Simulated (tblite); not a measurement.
## Molecular dynamics of C5H4Cl2O2

C5H4Cl2O2, SMILES COC(=O)C#CC(Cl)Cl, computed with GFN2-xTB Langevin dynamics, gas phase (tblite 0.8.0).

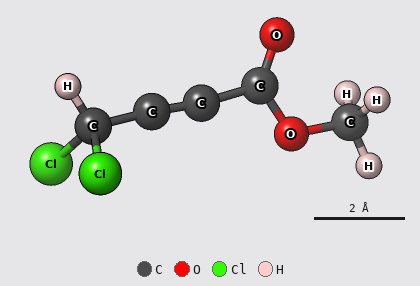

*The structure as given in the input (ball-and-stick view, seen at a tilt).*

Input
```
{"job": {"kind": "md", "xc": "GFN2-xTB", "basis": "xTB", "temperature": 300, "steps": 2000, "every": 50}, "charge": 0, "multiplicity": 1}
C     -2.966527     0.333388    -0.025160
O     -1.561737     0.496997     0.107966
C     -0.826735    -0.590526    -0.121041
O     -1.257200    -1.670434    -0.425283
C      0.582860    -0.303680     0.044354
C      1.776453    -0.194987     0.152140
C      3.184226     0.034443     0.304110
Cl     3.714755     1.289794    -0.858531
Cl     3.527163     0.570108     1.979096
H     -3.329489    -0.417057     0.680199
H     -3.406264     1.303753     0.189219
H     -3.217090     0.013322    -1.038694
H      3.775198    -0.864635     0.115304
```

The first line tells a small driver script what to run in tblite; the rest is the geometry in Å.

Command:
```bash
OMP_NUM_THREADS=1 python <driver script> task.json out
```

What the program printed
```
t/fs     T/K      E/eV
    0.0   250.0   -813.82132
   25.0   177.5   -813.57103
   50.0   248.6   -813.59628
   75.0   216.2   -813.63859
  100.0   217.4   -813.47108
  125.0   319.8   -813.57393
  150.0   254.2   -813.54001
  175.0   244.8   -813.33909
  200.0   330.1   -813.35541
  225.0   357.8   -813.38406
  250.0   327.4   -813.29163
  275.0   311.8   -813.41691
  300.0   348.6   -813.41456
  325.0   451.1   -813.57975
  350.0   295.1   -813.42409
  375.0   277.0   -813.53654
  400.0   384.4   -813.57781
  425.0   266.6   -813.36763
  450.0   382.8   -813.53531
  475.0   338.2   -813.43317
  500.0   370.2   -813.38319
  525.0   417.7   -813.35144
  550.0   327.6   -813.13420
  575.0   361.8   -813.26281
  600.0   323.6   -813.44282
  625.0   262.2   -813.53282
  650.0   242.5   -813.51981
  675.0   243.0   -813.66173
  700.0   192.1   -813.46098
  725.0   266.2   -813.52515
  750.0   237.7   -813.45268
  775.0   228.7   -813.35448
  800.0   359.7   -813.54278
  825.0   261.7   -813.32204
  850.0   284.1   -813.35887
  875.0   404.8   -813.49685
  900.0   404.0   -813.31235
  925.0   548.4   -813.46001
  950.0   382.0   -813.29544
  975.0   348.1   -813.23521
 1000.0   542.2   -813.46005
```

Trajectory as extended XYZ (Å, eV, eV/Å), 16 of the 41 frames kept, from step=0 to step=40
```
13
Properties=species:S:1:pos:R:3:forces:R:3 step=0 time_fs=0.0 energy=-813.82132 temperature=250.0
C    -2.9665    0.3334   -0.0252   -0.0004  -0.0015   0.0000
O    -1.5617    0.4970    0.1080   -0.0003   0.0047   0.0028
C    -0.8267   -0.5905   -0.1210   -0.0021   0.0058  -0.0056
O    -1.2572   -1.6704   -0.4253   -0.0057  -0.0032   0.0013
C     0.5829   -0.3037    0.0444   -0.0015  -0.0043   0.0025
C     1.7765   -0.1950    0.1521    0.0055  -0.0022   0.0015
C     3.1842    0.0344    0.3041    0.0074   0.0008   0.0014
Cl    3.7148    1.2898   -0.8585   -0.0006   0.0023   0.0004
Cl    3.5272    0.5701    1.9791   -0.0038   0.0007  -0.0034
H    -3.3295   -0.4171    0.6802   -0.0038  -0.0022   0.0011
H    -3.4063    1.3038    0.1892    0.0026   0.0005  -0.0001
H    -3.2171    0.0133   -1.0387   -0.0023  -0.0006  -0.0019
H     3.7752   -0.8646    0.1153    0.0051  -0.0009   0.0000
13
Properties=species:S:1:pos:R:3:forces:R:3 step=3 time_fs=75.0 energy=-813.63859 temperature=216.2
C    -3.0728    0.3686    0.1090    0.1893   0.9416   0.0633
O    -1.6528    0.5799    0.0896   -0.4230  -0.7898  -0.1113
C    -0.9321   -0.5445   -0.0855   -0.1611   0.3422  -0.2487
O    -1.3829   -1.6460   -0.2758    0.2430   0.4863   0.1613
C     0.4799   -0.2188   -0.0169    0.7548  -0.2785   0.3601
C     1.6708   -0.1556    0.1982   -0.5777   0.0928   0.1218
C     3.1025    0.0062    0.4073   -1.1085  -0.3374  -1.2368
Cl    3.6062    1.1453   -0.9502    0.1906  -0.3659   0.5384
Cl    3.4743    0.6016    1.9900    0.1836   0.2901   0.3938
H    -3.3277   -0.3826    0.8566   -0.0994   0.1915   0.0170
H    -3.5125    1.3627    0.2785    0.1777  -0.3646   0.4832
H    -3.4581    0.0796   -0.8556    0.1559  -0.5135  -0.4734
H     3.5308   -0.9927    0.2568    0.4748   0.3052  -0.0687
13
Properties=species:S:1:pos:R:3:forces:R:3 step=5 time_fs=125.0 energy=-813.57393 temperature=319.8
C    -3.0225    0.4723    0.3834   -1.0096  -0.3669  -0.9028
O    -1.6298    0.5518    0.1000   -0.7148   0.6527   0.2937
C    -0.9868   -0.5777   -0.0863    0.6585  -0.3774  -0.0076
O    -1.4777   -1.6631   -0.2190   -0.0606  -0.2059  -0.0105
C     0.4530   -0.3358   -0.0196   -0.0250   0.2279  -0.1115
C     1.6134   -0.0369    0.1098    0.5968  -0.4172   0.5044
C     3.0633    0.0265    0.3214   -0.8340  -0.0989  -1.2620
Cl    3.7007    1.0986   -1.0247    0.0005  -0.1389   0.4226
Cl    3.5088    0.6447    1.9106   -0.0295  -0.1385  -0.1687
H    -3.2543   -0.4041    1.0318    0.1809   0.5384  -0.5256
H    -3.3078    1.3991    0.8596    0.1647   0.1783   0.3578
H    -3.6666    0.4351   -0.5612    0.9820  -0.3189   0.9164
H     3.4721   -0.9785    0.0884    0.0901   0.4653   0.4939
13
Properties=species:S:1:pos:R:3:forces:R:3 step=8 time_fs=200.0 energy=-813.35541 temperature=330.1
C    -3.0270    0.6540    0.2870   -1.7663  -0.3987   1.0162
O    -1.6294    0.6374    0.2884    0.2838   0.6706  -0.1118
C    -1.0302   -0.5304    0.1204    1.3536   0.0113  -0.1303
O    -1.5761   -1.5855   -0.0592    0.4747   0.3226   0.1229
C     0.4824   -0.3166    0.1543   -0.8778  -0.8110   0.0201
C     1.6892   -0.4508    0.1938   -0.1759   0.2144  -0.4968
C     3.1177   -0.1487    0.1732   -0.6292  -0.0076   1.8825
Cl    3.5267    0.9874   -1.0282    0.2013   0.5531  -1.0905
Cl    3.3397    0.7232    1.8124    0.0347  -0.0957  -0.0063
H    -3.4153   -0.0165    1.0808    0.2686  -0.0773  -0.2151
H    -3.4961    1.6195    0.5403    0.9991   0.0617  -0.2155
H    -3.5085    0.3196   -0.6285    0.4152  -0.1372  -0.4065
H     3.8875   -0.9202    0.2691   -0.5819  -0.3062  -0.3689
13
Properties=species:S:1:pos:R:3:forces:R:3 step=11 time_fs=275.0 energy=-813.41691 temperature=311.8
C    -3.0542    0.6427    0.3632   -0.2332   0.6181   0.9677
O    -1.5990    0.6526    0.4284   -1.8961  -1.7422  -0.3191
C    -1.1516   -0.6394    0.3550    0.9613   0.9757   0.0954
O    -1.8002   -1.6434    0.3842   -0.1623   0.2286  -0.0707
C     0.3035   -0.5846    0.2472    0.0545   0.0656   0.0337
C     1.5058   -0.4999    0.1645   -0.9199   0.0024  -0.1631
C     2.8970   -0.2350    0.1304    0.8762  -0.2103  -0.2412
Cl    3.3462    0.7044   -1.3975   -0.2465  -0.2388   0.9043
Cl    3.2513    0.6236    1.6828    0.1841  -0.0038  -0.5553
H    -3.5457   -0.0596    1.0207    0.5753  -0.7231   0.7981
H    -3.4976    1.5826    0.7059    0.7065   0.3093  -0.4822
H    -3.4710    0.3318   -0.5723    0.3743   0.2903  -1.0801
H     3.5263   -1.1471    0.0865   -0.2741   0.4283   0.1124
13
Properties=species:S:1:pos:R:3:forces:R:3 step=13 time_fs=325.0 energy=-813.57975 temperature=451.1
C    -3.1005    0.7622    0.5470   -1.6276  -0.0410   0.4785
O    -1.7650    0.5597    0.2593    0.4656   0.4722  -0.0031
C    -1.3294   -0.6817    0.4134    0.1591  -0.3684   0.4180
O    -2.0243   -1.6515    0.5874    0.6628   0.3878  -0.1015
C     0.1251   -0.5901    0.4105   -0.1709  -0.5530  -0.3075
C     1.3181   -0.4980    0.3029    0.7731  -0.3145  -0.3306
C     2.7754   -0.4336    0.1303   -1.5504  -0.0227  -0.1396
Cl    3.1306    0.4636   -1.3605    0.0594   0.0373  -0.5011
Cl    3.4277    0.4499    1.4640    0.5815   0.4061   1.0085
H    -3.3639    0.3933    1.5531    0.1022  -0.4410  -0.3141
H    -3.3087    1.8149    0.6205    0.1901   0.6221  -0.4313
H    -3.7621    0.3053   -0.2063    0.1583   0.0211   0.2473
H     3.2011   -1.4284    0.0675    0.1968  -0.2060  -0.0237
13
Properties=species:S:1:pos:R:3:forces:R:3 step=16 time_fs=400.0 energy=-813.57781 temperature=384.4
C    -3.3052    0.6945    0.5493    0.2365   1.0762  -0.9927
O    -1.8986    0.5957    0.4296   -0.5939  -0.2152   0.1517
C    -1.4070   -0.5945    0.7305    0.4037  -0.1137  -0.1847
O    -1.9978   -1.5593    1.1298   -0.1243   0.0939   0.0221
C     0.0029   -0.5508    0.4486   -0.9852  -0.2308   0.4085
C     1.1876   -0.5973    0.3518    1.3424  -0.2266   0.0372
C     2.5862   -0.6227    0.0984    1.1140  -0.9986   0.9780
Cl    2.8847    0.1768   -1.4181    0.3251   0.1735  -0.3648
Cl    3.5300    0.1630    1.4959   -0.4536   0.0043  -0.5039
H    -3.5934    0.9425    1.5422   -0.1482   0.6606   0.8233
H    -3.5729    1.4368   -0.2124   -0.2155   0.1198   0.4698
H    -3.8118   -0.2053    0.3232   -0.2801  -1.2845  -0.4262
H     3.0343   -1.6665    0.1386   -0.6207   0.9411  -0.4185
13
Properties=species:S:1:pos:R:3:forces:R:3 step=19 time_fs=475.0 energy=-813.43317 temperature=338.2
C    -3.4607    0.5172    0.7292    1.5441  -0.0757  -0.2487
O    -2.0056    0.4039    0.4827   -0.9200   0.9674  -0.3381
C    -1.4106   -0.6629    0.9822   -0.2064  -0.2724  -0.6724
O    -2.0064   -1.5988    1.4424    0.2561  -0.2332   0.4609
C     0.0271   -0.6088    0.7632   -0.8504  -0.1573  -0.0391
C     1.1423   -0.8147    0.3611   -0.7683   0.4279   1.0985
C     2.5330   -0.8347    0.2723    1.4560   0.6597  -0.6262
Cl    3.0036    0.1219   -1.2089    0.0621  -0.0697   0.3327
Cl    3.4252   -0.2090    1.7345   -0.5291  -0.1085  -0.4938
H    -3.5053    0.1129    1.7246   -0.8059   0.2281   0.7061
H    -3.6999    1.6022    0.6302    0.0713  -1.1280   0.0200
H    -4.0146   -0.1808    0.0829    0.2050   0.5990  -0.0920
H     2.8866   -1.8248    0.1027    0.4857  -0.8373  -0.1078
13
Properties=species:S:1:pos:R:3:forces:R:3 step=21 time_fs=525.0 energy=-813.35144 temperature=417.7
C    -3.4141    0.6001    0.7410   -0.9567   0.3280   1.7664
O    -2.1216    0.3451    0.4217    2.6622   0.1921  -1.1693
C    -1.4956   -0.6997    0.8889    0.4803  -0.1922  -0.6330
O    -1.9726   -1.5340    1.5854   -0.5498  -1.1391   1.0754
C    -0.1267   -0.7546    0.4311    0.0881   0.2027   0.4251
C     1.0731   -0.8222    0.4663    0.3492   0.0363  -0.2366
C     2.4934   -0.8493    0.2620    0.1038  -1.7038  -0.8296
Cl    2.9861    0.2250   -1.0342    0.0987   0.8094  -0.5736
Cl    3.3882   -0.5295    1.7174    0.3107   0.2703   0.8465
H    -3.8035   -0.1445    1.4841    0.0504   0.4174  -0.6854
H    -3.3040    1.5801    1.2540   -1.1042  -0.1715  -0.4882
H    -3.8905    0.5600   -0.2216   -1.0719   0.4472   0.0130
H     2.8361   -1.8565   -0.1203   -0.4609   0.5032   0.4893
13
Properties=species:S:1:pos:R:3:forces:R:3 step=24 time_fs=600.0 energy=-813.44282 temperature=323.6
C    -3.5297    0.5705    0.6653    0.0772   0.3985  -0.9168
O    -2.2633    0.2716    0.1454    1.9438  -0.6726   0.6779
C    -1.5825   -0.6268    0.9027   -0.9729   0.0022   0.3552
O    -2.1048   -1.1942    1.8341    0.2179   0.0811  -0.1379
C    -0.2120   -0.8287    0.5531   -0.7075   0.3830  -0.2943
C     0.9410   -1.0044    0.2985    2.9121  -0.0885  -0.9574
C     2.4087   -1.0993    0.0281   -1.3258   1.3264   0.8061
Cl    3.0809    0.2189   -1.0488   -0.6040  -0.3292   0.2841
Cl    3.2140   -0.9331    1.6173   -0.0009  -0.0927   0.0296
H    -4.0966   -0.3332    0.6082   -0.9771  -0.4846  -0.2836
H    -3.5153    0.8251    1.7206    0.1919   0.5532   0.0116
H    -3.7970    1.3497   -0.0632   -0.7422  -0.1025   0.7761
H     2.7430   -1.9982   -0.4201   -0.0125  -0.9743  -0.3505
13
Properties=species:S:1:pos:R:3:forces:R:3 step=27 time_fs=675.0 energy=-813.66173 temperature=243.0
C    -3.7439    0.4927    0.5618    1.0967   0.0430   0.0937
O    -2.3667    0.3642    0.2214    0.8838  -0.4882  -0.1124
C    -1.5642   -0.4347    0.9696   -0.9021   0.7804  -0.8804
O    -1.8793   -0.9232    2.0077   -0.3316  -0.4845   0.9075
C    -0.2667   -0.6340    0.3944   -0.9991   0.4752   0.1827
C     0.8758   -0.8726    0.1511    0.5891  -0.0584  -0.3504
C     2.2617   -1.0901   -0.0635    0.2188  -0.4557  -0.0257
Cl    2.9906    0.2209   -1.0217    0.0533  -0.0533  -0.0423
Cl    2.9606   -1.1468    1.5868    0.3409  -0.0390   0.0520
H    -4.2848   -0.1869   -0.0616   -0.5560  -0.4304  -0.2416
H    -3.8720    0.2986    1.6095   -0.2329  -0.2496   0.5499
H    -3.9845    1.5087    0.3383   -0.3576   0.6542  -0.1692
H     2.4324   -2.0654   -0.5479    0.1967   0.3064   0.0363
13
Properties=species:S:1:pos:R:3:forces:R:3 step=29 time_fs=725.0 energy=-813.52515 temperature=266.2
C    -3.7529    0.5441    0.5507    0.5210   0.0686   0.7139
O    -2.4134    0.2467    0.0881   -1.0350   0.7246  -0.5843
C    -1.6120   -0.3611    0.9096   -0.3932  -1.2332   3.2747
O    -1.9257   -0.7432    2.0595    0.9457   0.8358  -2.6747
C    -0.2847   -0.5575    0.3817    0.7592  -0.0584  -0.1277
C     0.8761   -0.7256    0.0779   -1.0179  -0.3921   0.0479
C     2.2686   -1.0210   -0.1610   -0.7866   0.7316   0.3180
Cl    2.9529    0.3991   -0.9948    0.3039  -0.0176  -0.2032
Cl    2.9331   -1.1355    1.4959    0.4442  -0.2955  -0.0509
H    -4.4434   -0.1178   -0.0059    0.2574   0.3667   0.6378
H    -3.7473    0.4439    1.6798   -0.3178  -0.3775  -1.1926
H    -3.9581    1.6041    0.3522    0.0797  -0.3107  -0.2968
H     2.4112   -1.9189   -0.7597    0.2394  -0.0423   0.1381
13
Properties=species:S:1:pos:R:3:forces:R:3 step=32 time_fs=800.0 energy=-813.54278 temperature=359.7
C    -3.8203    0.5706    0.5157   -0.9948  -0.2949  -0.0907
O    -2.5787    0.0980    0.0641    1.0330   0.4848  -0.6440
C    -1.7353   -0.4488    0.9252   -0.5057  -1.3918   1.5755
O    -2.0595   -0.7627    2.0600    0.4678   0.4854  -0.7090
C    -0.3997   -0.7901    0.4392   -1.3933   0.8751  -0.1227
C     0.7484   -0.8424    0.1043    1.1150   0.1553  -0.4335
C     2.1596   -0.8672   -0.1818    0.4097  -1.1444  -0.1207
Cl    2.8053    0.5711   -0.9437   -0.1391   0.8322  -0.1259
Cl    3.0272   -1.1436    1.3868   -0.0479  -0.0209  -0.0586
H    -4.5901   -0.0222   -0.0129    0.1628   0.3433   0.1849
H    -3.9734    0.4576    1.5838    0.2414  -0.3084   0.2798
H    -3.9517    1.6322    0.3020    0.2495  -0.0347  -0.3342
H     2.5080   -1.6591   -0.8864   -0.5984   0.0189   0.5992
13
Properties=species:S:1:pos:R:3:forces:R:3 step=35 time_fs=875.0 energy=-813.49685 temperature=404.8
C    -3.8791    0.4626    0.5521    1.2866   0.3700   1.2472
O    -2.5281    0.1265    0.1377   -1.0333   0.3109  -0.6487
C    -1.8159   -0.5035    1.0308    2.0381  -0.1602  -0.1787
O    -2.1160   -0.7985    2.1454   -0.7739  -0.2764   0.8556
C    -0.4163   -0.7489    0.5886   -2.0008   0.3880   0.0051
C     0.7121   -0.9688    0.2688    1.6456   0.1519  -0.1991
C     2.1367   -0.9955   -0.0261   -0.7721   0.4854  -0.2045
Cl    2.5630    0.6902   -0.6918   -0.1700  -0.9510   0.1142
Cl    3.0705   -1.2072    1.4773   -0.0788  -0.2342  -0.3635
H    -4.4707    0.7737   -0.2781   -0.2941  -0.6433  -0.7099
H    -4.2142   -0.3427    1.2202   -0.4205   0.1584  -0.5667
H    -3.8091    1.3704    1.1664    0.1051  -0.0529   0.2223
H     2.3084   -1.7708   -0.7982    0.4679   0.4535   0.4269
13
Properties=species:S:1:pos:R:3:forces:R:3 step=37 time_fs=925.0 energy=-813.46001 temperature=548.4
C    -3.9116    0.4154    0.4750    0.8187   1.5836  -0.4296
O    -2.5995   -0.0497    0.1102   -0.2848  -0.3391   0.1986
C    -1.8859   -0.6817    1.0551   -0.0093   0.9754  -0.2293
O    -2.2551   -0.9901    2.1444   -0.9480  -0.4099   0.9092
C    -0.5040   -0.7858    0.7264    3.0418   0.1140  -1.4127
C     0.6898   -0.7358    0.4346   -2.8470  -0.6402   1.1164
C     2.0715   -0.8959    0.1503    0.1728   1.3183   0.8327
Cl    2.6063    0.6837   -0.5282    0.2296   0.0108  -0.0628
Cl    3.0999   -1.3008    1.5905   -0.3968   0.0273  -0.3756
H    -4.1732    1.1110   -0.3557   -0.1923  -0.9117   0.1762
H    -4.6337   -0.3819    0.6476    0.2205   0.1962   0.0425
H    -3.7830    1.1352    1.3133   -0.3048  -0.8810   0.1257
H     2.1823   -1.6240   -0.5996    0.4997  -1.0437  -0.8913
13
Properties=species:S:1:pos:R:3:forces:R:3 step=40 time_fs=1000.0 energy=-813.46005 temperature=542.2
C    -3.9070    0.2275    0.4878   -0.6995   0.7690  -2.1694
O    -2.5318   -0.0056    0.1530   -0.2305   0.7272   0.6686
C    -1.9054   -0.7048    1.0943   -0.0177  -1.1418   0.5081
O    -2.4667   -1.2199    2.0366    0.5075   0.4537  -0.3308
C    -0.4852   -0.8984    0.8069   -1.6691   0.5535   0.1000
C     0.6408   -0.9112    0.4095    1.5946  -0.1724  -0.1148
C     2.0376   -1.0108    0.1208    1.2649  -0.7653   0.0293
Cl    2.6804    0.4699   -0.6811   -0.4095  -0.4396  -0.0810
Cl    3.0970   -1.1747    1.6480   -0.7474  -0.0304  -0.4077
H    -4.3755    0.6865   -0.4435    0.7323  -0.1711   0.9867
H    -4.3805   -0.7327    0.5474   -0.3814  -0.5176   0.6714
H    -4.1207    0.8890    1.3420    0.5433  -0.4940  -0.2182
H     2.3247   -1.9547   -0.4534   -0.4875   1.2287   0.3577
```

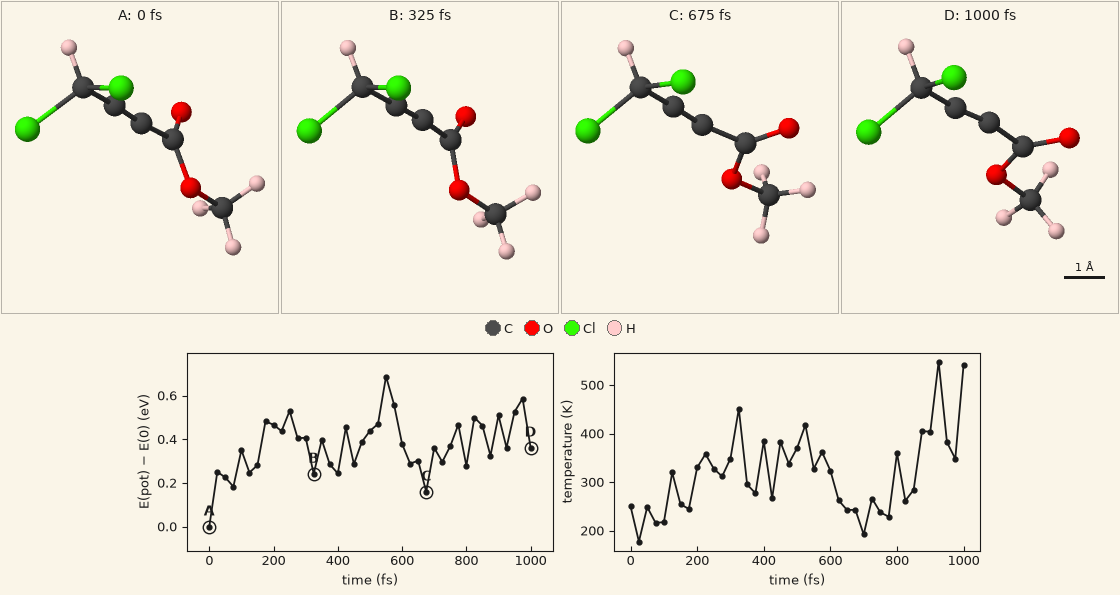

*Frames of the molecular dynamics (ball-and-stick, seen at a tilt) above the curves, on which the letters mark them.*

The trajectory kept here has 41 frames over 1000 fs. The temperature starts at 250 K, ranges from 178 to 548 K and averages 334 K over the second half. The potential energy ends 0.361 eV above its first value. After an unweighted best fit of the last frame on the first, the root-mean-square displacement is 1.20 Å, and H10 has moved furthest (2.27 Å).

Summary

- outcome: finished
- mean temperature over the second half: 334 K
- trajectory: 41 frames kept, 1000 fs
- hardware: 1 CPU thread, shared host
- wall time: 18 s
- peak memory: 0.19 GiB

Hardware used: one thread of AMD EPYC 7R13. The machine was shared with other jobs.
